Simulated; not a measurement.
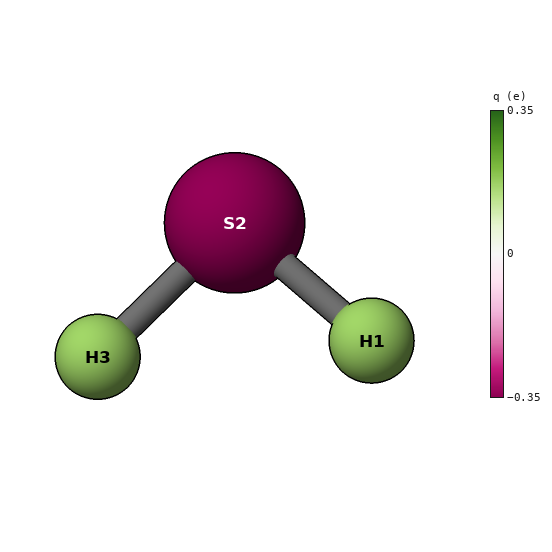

Atoms are coloured by their Mulliken charges. The computed structure is the end point of a PBE0-D4/def2-TZVP optimisation. Properties computed with RKS PBE0-D4/def2-TZVP.

List the Mulliken charges.

```
atom  value (e)
  H1       0.17
  S2      −0.35
  H3       0.17
```

Mulliken values depend strongly on the basis set and can even reverse the polarity of a bond.

The PBE0-D4/def2-TZVP relaxation behind this (3 atoms in its input) took 1.3 s of wall time on 4 threads of virtual AMD Turin. The host was shared, so the time is rough. The program was a development build.
